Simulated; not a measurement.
# SrCl: what a guessed cell relaxes into

Aim: relax a trial structure of SrCl and see where it ends.

Program: an electronic-structure code. Level of theory: DFT PBE, scalar-relativistic, plane waves, PAW. These are calculated values, not measurements.

**1. The starting structure**

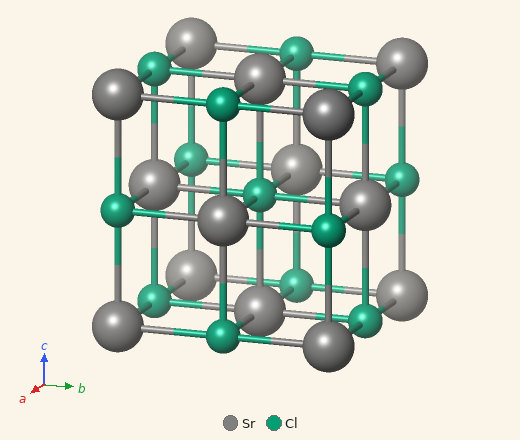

The starting structure, seen slightly off an axis (strontium grey, chlorine teal). Atoms on the faces are drawn again on the opposite ones. The cell drawn here is the conventional one.

Structure file:

```xyz
2
Lattice="0.0000 3.1417 3.3531 2.9538 0.0000 3.3531 2.9538 3.1417 0.0000" Properties=species:S:1:pos:R:3 pbc="T T T"
Sr    0.0000    0.0000    0.0000
Cl    2.9538    3.1417    3.3531
```

A structure generator made this guess: species swapped into a database cell of HCl (Fmmm, No. 69), with Sr on the H sites. Its size is a rough estimate.

**2. The guess as it stands, on a coarse mesh**

Input file input.yaml:

```yaml
crystal:
  lattice:
    - [0.0, 3.14169971, 3.35310388]
    - [2.95378514, 0.0, 3.35310388]
    - [2.95378514, 3.14169971, 0.0]
  atoms:
    - { symbol: Sr, position: [0.0, 0.0, 0.0] }
    - { symbol: Cl, position: [0.5, 0.5, 0.5] }
basis:
  ecutwfc: 420
kpoints:
  mp_grid: { grid: [6, 6, 6] }
hamiltonian:
  xc: pbe
scf:
  occupations: { method: gaussian, width: 0.1 }
  lower_state_search: "off"
output:
  forces: true
  stress: true
  eigenvalues: true
```

On the command line:

```bash
> dft run input.yaml --threads 1 --pin off --max-ram 2560MiB --backend cpu --events-out ev --progress --plain --runs-dir out
```

What it wrote, shortened:

```text
Warning: RAYON_NUM_THREADS=1 ignored (pool sized by the plan → 1); use --threads N
[...]
Pseudopotentials: kind: paw
Pseudopotential: Sr, paw, valence charge 10, recommended cutoff 420 eV (normal), Sr.paw
Pseudopotential: Cl, paw, valence charge 7, recommended cutoff 420 eV (normal), Cl.paw
Functional definition: PBE
[...]
Crystal: 2 atoms, lattice volume = 62.233 Å³
Basis set: ecut = 420 eV, 1241 PW (Γ), exchange–correlation on 64×60×60 points (8 copies of the dense FFT grid, shifted against one another)
Bands: 13, of which v1, the nominal top of the filled ones, is band 9 counted from 1 (8 counted from 0)
Symmetry: 8 space group operations
Space group: Fmmm (ITA 69), of the structure as read, at distance tolerance 4.0e-5 Å
k-points: 46 of 216
[...]
SCF iter   1: F=—  HF=-4626.749104 eV  |F-HF|=—  |Δ(HF+E_count)|=         —  Δρ=1.47e-3  dr2=1.86e-3  ethr=1.77e-3  ⟨swp⟩=9.4  Hψ=4674  notcnv=0
[...]
SCF iter   6: F=-4626.750482 eV  HF=-4626.750482 eV  |F-HF|=5.00e-9  |Δ(HF+E_count)|=   6.18e-8  Δρ=4.35e-6  dr2=1.96e-8  ethr=5.88e-10  ⟨swp⟩=7.1  Hψ=3263  notcnv=0
[...]
SCF converged after 6 iterations
Free energy (F): -4626.750482 eV
[...]
E sigma→0 (E₀):  -4626.746290 eV
Entropy (-TS):   -0.008383 eV (-4.192 meV/atom)
Fermi energy:    8.329591 eV
[...]
--- Forces (eV/Å), atoms counted from 1 ---
  atom   1  Sr     0.00000000     0.00000000     0.00000000
  atom   2  Cl     0.00000000     0.00000000    -0.00000000
[...]
--- Stress (GPa, compression-positive) ---
        1.438612       0.000000      -0.000000
        0.000000      -0.964594      -0.000000
       -0.000000      -0.000000      -1.071497
  P = ⅓ Tr σ = -0.1992 GPa (-1.992 kbar)
--- Band table (eV; the first three rows and the last of 46) ---
  k-point 0: bands = ["-28.9746", "-10.9585", "-10.9413", "-10.9344", "-9.9725", "2.1587", "2.1723", "2.1873", "6.4060", "8.6720", "9.1414", "9.5514", "9.7480"]
[...]
```

It took 1.2 s on 1 thread of Intel Xeon 6975P-C (Granite Rapids), shared host; peak memory 0.39 GiB.

Read-out: pressure -0.2 GPa, largest force 0.00 eV/Å, gap on this mesh none (metal). The coarse relaxation is skipped.

**3. Final relaxation**

Changes to input.yaml since step 2:

```diff
@@ -11,3 +11,3 @@
 kpoints:
-  mp_grid: { grid: [6, 6, 6] }
+  mp_grid: { grid: [16, 16, 16] }
 hamiltonian:
@@ -16,3 +16,2 @@
   occupations: { method: gaussian, width: 0.1 }
-  lower_state_search: "off"
 output:
@@ -21 +20,6 @@
   eigenvalues: true
+relax:
+  adjacent_minimum: "off"
+  f_tol: 0.01
+  max_steps: 80
+  cell: { stress_tol: 0.05 }
```

On the command line:

```bash
> dft run input.yaml --threads 1 --pin off --max-ram 2560MiB --backend cpu --events-out ev --progress --plain --runs-dir out
```

What it wrote:

```text
Warning: RAYON_NUM_THREADS=1 ignored (pool sized by the plan → 1); use --threads N
Engine: dft, x86_64-unknown-linux-gnu
[... 4 set-up lines as earlier in the session ...]
  parameter kappa = 0.804
  parameter beta = 0.06672455060314922
  exchange = pbe_x(kappa = kappa, mu = beta*pi^2/3)
  correlation = pbe_c(beta = beta)
Crystal: 2 atoms, lattice volume = 62.233 Å³
Basis set: ecut = 420 eV, 1241 PW (Γ), exchange–correlation on 64×60×60 points (8 copies of the dense FFT grid, shifted against one another)
Bands: 13, of which v1, the nominal top of the filled ones, is band 9 counted from 1 (8 counted from 0)
[... 2 set-up lines as earlier in the session ...]
k-points: 621 of 4096
Non-local potential: Sr, projectors of the file, l = 0: 3, l = 1: 2, l = 2: 2
Non-local potential: Cl, projectors of the file, l = 0: 2, l = 1: 2, l = 2: 2
PAW form: soft (Blöchl's): semilocal exchange-correlation on the pseudo side does not see the compensation charge
PAW one-centre angular grid: Sr, 110 points (default); XC on 64 Gauss nodes
PAW one-centre angular grid: Cl, 110 points (default); XC on 64 Gauss nodes
Initial density: superposition of atomic densities (neutral atoms: chi_scale 0, normalization atom), corrected by the library's trained network
Initial wavefunctions: pseudopotential atomic-orbital guess
Functional: x = pbe(κ = 0.804, μ = 0.2195149727645171), c = pbe(β = 0.06672455060314922)
SCF iter   1: F=—  HF=-4626.757308 eV  |F-HF|=—  |Δ(HF+E_count)|=         —  Δρ=1.35e-3  dr2=1.89e-3  ethr=1.77e-3  ⟨swp⟩=9.6  Hψ=63612  notcnv=0
preconditioner: auto → Kerker (q_TF=auto, 2.198 Å⁻¹)  [metal: Δε(μ)=0.005 eV  Ē_g=7.803 eV  σ=0.100 eV  W_gap=0.03  n_scr=14 (ndim 8)  ℏωp=12.5 eV  f_vac=0.000  D(μ)=1.48/eV (n_scr^D=12)]
SCF iter   2: F=—  HF=-4626.758372 eV  |F-HF|=—  |Δ(HF+E_count)|=   1.06e-3  Δρ=8.18e-4  dr2=5.93e-4  ethr=1.11e-5  ⟨swp⟩=3.1  Hψ=19186  notcnv=0
SCF iter   3: F=—  HF=-4626.758430 eV  |F-HF|=—  |Δ(HF+E_count)|=   5.82e-5  Δρ=2.56e-4  dr2=8.72e-5  ethr=3.49e-6  ⟨swp⟩=2.1  Hψ=9731  notcnv=0
SCF iter   4: F=—  HF=-4626.758433 eV  |F-HF|=—  |Δ(HF+E_count)|=   3.41e-6  Δρ=7.31e-5  dr2=3.25e-6  ethr=5.13e-7  ⟨swp⟩=2.1  Hψ=10104  notcnv=0
SCF iter   5: F=—  HF=-4626.758435 eV  |F-HF|=—  |Δ(HF+E_count)|=   2.06e-6  Δρ=1.68e-5  dr2=2.53e-7  ethr=1.91e-8  ⟨swp⟩=2.8  Hψ=12814  notcnv=0
SCF iter   6: F=-4626.758435 eV  HF=-4626.758435 eV  |F-HF|=4.98e-9  |Δ(HF+E_count)|=   7.43e-8  Δρ=4.19e-6  dr2=1.76e-8  ethr=5.88e-10  ⟨swp⟩=7.1  Hψ=42220  notcnv=0
SCF 1 converged in 6 iterations: F = -4626.758435 eV  dr2 = 1.76e-8
relax step   1: F+E_penalty+E_count = -4626.75843531 eV  Δ(F+E_penalty+E_count) = +0.000e0 eV  max|allowed force component| = 1.492e-29 eV/Å  Δτ_max = 0.0000 Å  P = -0.302 GPa  Ω = 62.233 Å³  (6 SCF iters, dr2 threshold 1.00e-7 eV, accepted)
Crystal: 2 atoms, lattice volume = 61.320 Å³
Basis set: ecut = 420 eV, 1201 PW (Γ), exchange–correlation on 64×60×60 points (8 copies of the dense FFT grid, shifted against one another)
Initial density: handed on by an earlier stage of this run
Initial wavefunctions: those handed on with the density
iter 1 solved again at ethr=9.12e-6 eV; its pass at ethr=3.10e-3 eV (dr2=1.55e-3 eV) is discarded
SCF iter   1: F=—  HF=-4626.776391 eV  |F-HF|=—  |Δ(HF+E_count)|=         —  Δρ=1.16e-3  dr2=1.46e-3  ethr=9.12e-6  ⟨swp⟩=2.0  Hψ=65958  notcnv=0
preconditioner: auto → Kerker (q_TF=auto, 2.203 Å⁻¹)  [metal: Δε(μ)=0.005 eV  Ē_g=7.863 eV  σ=0.100 eV  W_gap=0.03  n_scr=14 (ndim 8)  ℏωp=12.5 eV  f_vac=0.000  D(μ)=1.46/eV (n_scr^D=12)]
SCF iter   2: F=—  HF=-4626.776051 eV  |F-HF|=—  |Δ(HF+E_count)|=   3.40e-4  Δρ=6.29e-4  dr2=4.33e-4  ethr=8.60e-6  ⟨swp⟩=1.9  Hψ=9639  notcnv=0
SCF iter   3: F=—  HF=-4626.775928 eV  |F-HF|=—  |Δ(HF+E_count)|=   1.23e-4  Δρ=1.69e-4  dr2=2.65e-5  ethr=2.54e-6  ⟨swp⟩=2.2  Hψ=10621  notcnv=0
SCF iter   4: F=—  HF=-4626.775928 eV  |F-HF|=—  |Δ(HF+E_count)|=   3.16e-7  Δρ=3.90e-5  dr2=8.12e-7  ethr=1.56e-7  ⟨swp⟩=2.8  Hψ=13110  notcnv=0
SCF iter   5: F=-4626.775928 eV  HF=-4626.775928 eV  |F-HF|=3.17e-9  |Δ(HF+E_count)|=   3.79e-7  Δρ=5.97e-6  dr2=2.35e-8  ethr=1.18e-9  ⟨swp⟩=7.1  Hψ=45822  notcnv=0
SCF 2 converged in 5 iterations: F = -4626.775928 eV  dr2 = 2.35e-8
relax step   2: F+E_penalty+E_count = -4626.77592805 eV  Δ(F+E_penalty+E_count) = -1.749e-2 eV  max|allowed force component| = 6.015e-30 eV/Å  Δτ_max = 0.0000 Å  P = -0.394 GPa  Ω = 61.320 Å³  energy of the carried Pulay correction = +1.477e-5 eV  (5 SCF iters, dr2 threshold 2.00e-7 eV, accepted)
Crystal: 2 atoms, lattice volume = 58.123 Å³
Basis set: ecut = 420 eV, 1147 PW (Γ), exchange–correlation on 64×60×60 points (8 copies of the dense FFT grid, shifted against one another)
iter 1 solved again at ethr=7.41e-5 eV; its pass at ethr=3.10e-3 eV (dr2=1.26e-2 eV) is discarded
SCF iter   1: F=—  HF=-4626.806372 eV  |F-HF|=—  |Δ(HF+E_count)|=         —  Δρ=3.32e-3  dr2=1.28e-2  ethr=7.41e-5  ⟨swp⟩=1.8  Hψ=67891  notcnv=0
preconditioner: auto → Kerker (q_TF=auto, 2.223 Å⁻¹)  [metal: Δε(μ)=0.004 eV  Ē_g=8.016 eV  σ=0.100 eV  W_gap=0.02  n_scr=14 (ndim 8)  ℏωp=12.9 eV  f_vac=0.000  D(μ)=1.39/eV (n_scr^D=14)]
SCF iter   2: F=—  HF=-4626.803215 eV  |F-HF|=—  |Δ(HF+E_count)|=   3.16e-3  Δρ=1.78e-3  dr2=3.73e-3  ethr=7.41e-5  ⟨swp⟩=2.0  Hψ=9666  notcnv=0
SCF iter   3: F=—  HF=-4626.801958 eV  |F-HF|=—  |Δ(HF+E_count)|=   1.26e-3  Δρ=5.30e-4  dr2=2.61e-4  ethr=2.19e-5  ⟨swp⟩=2.3  Hψ=10924  notcnv=0
SCF iter   4: F=—  HF=-4626.801915 eV  |F-HF|=—  |Δ(HF+E_count)|=   4.29e-5  Δρ=1.09e-4  dr2=6.30e-6  ethr=1.54e-6  ⟨swp⟩=2.5  Hψ=12472  notcnv=0
SCF iter   5: F=—  HF=-4626.801919 eV  |F-HF|=—  |Δ(HF+E_count)|=   3.02e-6  Δρ=1.63e-5  dr2=2.06e-7  ethr=3.71e-8  ⟨swp⟩=2.6  Hψ=12722  notcnv=0
SCF iter   6: F=-4626.801919 eV  HF=-4626.801919 eV  |F-HF|=7.21e-9  |Δ(HF+E_count)|=   6.86e-8  Δρ=4.50e-6  dr2=1.77e-8  ethr=1.18e-9  ⟨swp⟩=6.7  Hψ=41721  notcnv=0
SCF 3 converged in 6 iterations: F = -4626.801919 eV  dr2 = 1.77e-8
relax step   3: F+E_penalty+E_count = -4626.80191859 eV  Δ(F+E_penalty+E_count) = -2.599e-2 eV  max|allowed force component| = 3.155e-30 eV/Å  Δτ_max = 0.0000 Å  P = +0.109 GPa  Ω = 58.123 Å³  energy of the carried Pulay correction = +6.649e-5 eV  (6 SCF iters, dr2 threshold 2.00e-7 eV, accepted)
Crystal: 2 atoms, lattice volume = 58.259 Å³
Basis set: ecut = 420 eV, 1139 PW (Γ), exchange–correlation on 64×60×60 points (8 copies of the dense FFT grid, shifted against one another)
iter 1 solved again at ethr=3.01e-6 eV; its pass at ethr=3.10e-3 eV (dr2=5.12e-4 eV) is discarded
SCF iter   1: F=—  HF=-4626.805522 eV  |F-HF|=—  |Δ(HF+E_count)|=         —  Δρ=8.69e-4  dr2=5.04e-4  ethr=3.01e-6  ⟨swp⟩=3.1  Hψ=71416  notcnv=0
preconditioner: auto → Kerker (q_TF=auto, 2.222 Å⁻¹)  [metal: Δε(μ)=0.001 eV  Ē_g=8.088 eV  σ=0.100 eV  W_gap=0.00  n_scr=14 (ndim 8)  ℏωp=12.9 eV  f_vac=0.000  D(μ)=1.39/eV (n_scr^D=14)]
SCF iter   2: F=—  HF=-4626.805410 eV  |F-HF|=—  |Δ(HF+E_count)|=   1.12e-4  Δρ=5.11e-4  dr2=1.99e-4  ethr=2.96e-6  ⟨swp⟩=1.0  Hψ=8073  notcnv=0
SCF iter   3: F=—  HF=-4626.805348 eV  |F-HF|=—  |Δ(HF+E_count)|=   6.18e-5  Δρ=9.30e-5  dr2=4.22e-6  ethr=1.17e-6  ⟨swp⟩=2.4  Hψ=13443  notcnv=0
SCF iter   4: F=—  HF=-4626.805349 eV  |F-HF|=—  |Δ(HF+E_count)|=   1.53e-6  Δρ=1.95e-5  dr2=2.16e-7  ethr=2.48e-8  ⟨swp⟩=2.4  Hψ=11448  notcnv=0
SCF iter   5: F=-4626.805350 eV  HF=-4626.805350 eV  |F-HF|=1.40e-8  |Δ(HF+E_count)|=   9.99e-8  Δρ=4.89e-6  dr2=1.18e-8  ethr=1.18e-9  ⟨swp⟩=6.2  Hψ=38193  notcnv=0
SCF 4 converged in 5 iterations: F = -4626.805350 eV  dr2 = 1.18e-8
relax step   4: F+E_penalty+E_count = -4626.80534954 eV  Δ(F+E_penalty+E_count) = -3.431e-3 eV  max|allowed force component| = 1.124e-29 eV/Å  Δτ_max = 0.0000 Å  P = -0.010 GPa  Ω = 58.259 Å³  energy of the carried Pulay correction = +6.515e-5 eV  (5 SCF iters, dr2 threshold 2.00e-7 eV, accepted)
Basis set: ecut = 420 eV, 1139 PW (Γ), exchange–correlation on 60×60×60 points (8 copies of the dense FFT grid, shifted against one another)
Initial wavefunctions: pseudopotential atomic-orbital guess (no wavefunctions were taken with the density)
iter 1 solved again at ethr=1.20e-7 eV; its pass at ethr=3.10e-3 eV (dr2=2.04e-5 eV) is discarded
SCF iter   1: F=—  HF=-4626.805332 eV  |F-HF|=—  |Δ(HF+E_count)|=         —  Δρ=2.66e-5  dr2=4.63e-8  ethr=1.20e-7  ⟨swp⟩=4.2  Hψ=88733  notcnv=0
preconditioner: auto → Kerker (q_TF=auto, 2.222 Å⁻¹)  [metal: Δε(μ)=0.009 eV  Ē_g=8.085 eV  σ=0.100 eV  W_gap=0.05  n_scr=14 (ndim 8)  ℏωp=12.9 eV  f_vac=0.000  D(μ)=1.39/eV (n_scr^D=14)]
SCF iter   2: F=—  HF=-4626.805327 eV  |F-HF|=—  |Δ(HF+E_count)|=   4.51e-6  Δρ=1.40e-5  dr2=1.54e-8  ethr=2.72e-10  ⟨swp⟩=2.3  Hψ=13705  notcnv=0
SCF iter   3: F=—  HF=-4626.805327 eV  |F-HF|=—  |Δ(HF+E_count)|=   2.37e-7  Δρ=1.11e-6  dr2=1.13e-9  ethr=9.07e-11  ⟨swp⟩=2.0  Hψ=13388  notcnv=0
SCF iter   4: F=—  HF=-4626.805327 eV  |F-HF|=—  |Δ(HF+E_count)|=  7.14e-10  Δρ=4.22e-7  dr2=1.16e-10  ethr=6.62e-12  ⟨swp⟩=2.6  Hψ=12923  notcnv=0
SCF iter   5: F=-4626.805327 eV  HF=-4626.805327 eV  |F-HF|=2.73e-12  |Δ(HF+E_count)|=  4.00e-11  Δρ=1.40e-7  dr2=5.27e-12  ethr=1.00e-12  ⟨swp⟩=8.5  Hψ=48803  notcnv=0
SCF 5 converged in 5 iterations: F = -4626.805327 eV  dr2 = 5.27e-12
relax step   5: F+E_penalty+E_count = -4626.80532742 eV  Δ(F+E_penalty+E_count) = +2.212e-5 eV  max|allowed force component| = 1.381e-29 eV/Å  Δτ_max = 0.0000 Å  P = -0.010 GPa  Ω = 58.259 Å³  stress off target by 3.41e-2 GPa  SCF on the basis re-selected at this cell (its energy is not comparable with the rows above)  (5 SCF iters)
basis re-selected at this cell: Δ(F+E_penalty+E_count) = +2.212e-5 eV, ΔP = +0.000 GPa vs the last step (what re-selecting the basis moved, of the pressure what is left beyond the Pulay correction that the steps carried, after the strain that the cell walked since its last selection, with what the two solves' SCF thresholds leave and, on support functions, any second-order correction that the steps lacked; it is no measure of the basis error at this ecutwfc). The dense FFT grid was sized anew with the basis: this SCF ran on 30×30×30 points, the steps before it on 32×30×30, so part of this shift can come from that change (see relax.cell in the input reference). This SCF's stress stands 3.41e-2 GPa from its target on what of the cell is left free (relax.cell.stress_tol is 5.00e-2 GPa) and its largest allowed force component is 1.38e-29 eV/Å (relax.f_tol is 1.00e-2 eV/Å): within both
SCF converged after 5 iterations
Free energy (F): -4626.805327 eV
Harris-Foulkes:  -4626.805327 eV  (|F-HF|=2.73e-12)
Internal energy: -4626.798393 eV  (E = F + TS)
E sigma→0 (E₀):  -4626.801860 eV
Entropy (-TS):   -0.006934 eV (-3.467 meV/atom)
Fermi energy:    9.024157 eV
--- Per-component energies (eV) ---
  E_band       = -114.891002
  E_kinetic    = 406.928801
  E_local      = -872.479531  (includes V_loc(G=0)·N_el)
  E_nonlocal   = 229.598666
  E_hartree    = 221.382236
  E_xc         = -280.788971
  E_vxc        = -284.623737  (∫ρ·V_xc dr)
  E_paw        = -3353.676932  (= ΣΔE_a)
  E_vpaw       = -37.079740  (= ΣTr[D̂ρ^β])
  E_aug_tail   = 0.000091  (compensation charges beyond the density's cutoff)
  E_ewald      = -977.762752
  E_smearing   = -0.006934  (= −TS)
  E_closure    = 0.000000  (closes the sum)
  Σ components = -4626.805327   (vs F -4626.805327, Δ=0.00e0)
--- Forces (eV/Å), atoms counted from 1 ---
  atom   1  Sr     0.00000000    -0.00000000     0.00000000
  atom   2  Cl    -0.00000000     0.00000000    -0.00000000
  max |Σ_I F_I| component: 2.29e-29 eV/Å
--- Stress (GPa, compression-positive) ---
        0.017266       0.000000      -0.000000
        0.000000      -0.014385      -0.000000
       -0.000000      -0.000000      -0.034069
  P = ⅓ Tr σ = -0.0104 GPa (-0.104 kbar)
--- Band table (eV; the first three rows and the last of 621) ---
  k-point 0: bands = ["-28.1763", "-10.1440", "-10.1437", "-10.1436", "-9.4852", "2.7152", "2.7153", "2.7154", "7.2726", "9.7016", "9.7056", "9.7121", "10.6055"]
  k-point 1: bands = ["-28.1758", "-10.1917", "-10.1445", "-10.1443", "-9.4343", "2.6431", "2.6925", "2.6926", "7.3934", "9.6807", "9.7575", "9.7635", "10.6793"]
  k-point 2: bands = ["-28.1743", "-10.3020", "-10.1463", "-10.1461", "-9.3155", "2.4521", "2.6292", "2.6293", "7.7264", "9.6291", "9.9172", "9.9229", "10.8949"]
  k-point 620: bands = ["-28.1585", "-10.3410", "-10.2219", "-10.2211", "-9.3673", "1.9940", "2.4833", "2.4836", "7.7915", "10.4865", "11.6765", "12.4285", "12.4991"]
--- Relaxed structure (4 steps of the walk, 4 accepted, 1 SCFs on fresh bases) ---
  F+E_penalty+E_count = -4626.80532742 eV   max|allowed force component| = 1.381e-29 eV/Å   (the final SCF, on the basis selected at the relaxed cell)
  cell:  # Å, volume = 58.2595 Å³
    - [1.1812449091758482e-32, 3.0772214943127962, 3.078907537267224]
    - [3.0745468350010965, 5.400792306458706e-33, 3.078907537267224]
    - [3.0745468350010965, 3.0772214943127962, 1.1019625516249294e-32]
  atoms:
    - { symbol: Sr, position: [1.5427490751695212e-35, 3.9878278297644256e-35, -1.5427490751695212e-35] }
    - { symbol: Cl, position: [0.5000000000000001, 0.4999999999999999, 0.5] }
```

Run time: 74 s. Hardware: 1 thread of Intel Xeon 6975P-C (Granite Rapids), shared host; peak memory 0.81 GiB.

Step by step:

| step | E - E(step 1) (eV/cell) | largest force component (eV/Å) | pressure (GPa) | volume (Å³) |
| --- | --- | --- | --- | --- |
| 1 | 0.0000 | 0.0000 | -0.30 | 62.23 |
| 2 | -0.0175 | 0.0000 | -0.39 | 61.32 |
| 3 | -0.0435 | 0.0000 | 0.11 | 58.12 |
| 4 | -0.0469 | 0.0000 | -0.01 | 58.26 |
| 5 | -0.0469 | 0.0000 | -0.01 | 58.26 |

Step 1 is the start. Step 5 repeats the geometry before it on a plane-wave basis chosen anew for that cell, so its energy need not be comparable with the rows above.

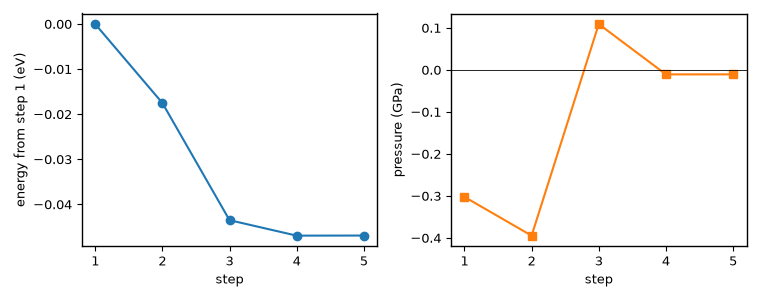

Energy and pressure along the relaxation.

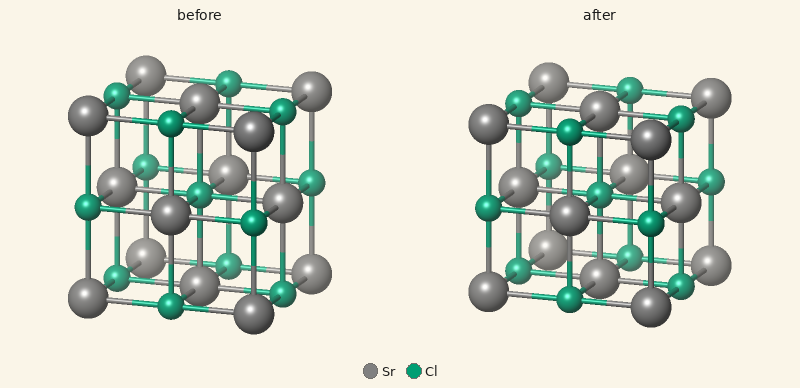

Before and after, at one scale.

Lengths and angles in the start's conventional setting:

|  | before | after | change |
| --- | --- | --- | --- |
| a (Å) | 5.908 | 6.149 | +4.1 % |
| b (Å) | 6.283 | 6.154 | -2.1 % |
| c (Å) | 6.706 | 6.158 | -8.2 % |
| volume (Å³/atom) | 31.12 | 29.13 | -6.4 % |
| shortest distance (Å) | 2.954 | 3.075 | +4.1 % |
| space group (0.01 Å) | Fmmm | Fm-3m | changed |

Forces and stress were held to the start's 8 operations: a distortion of lower symmetry was not tested.

(Continued in part 2 of 2.)
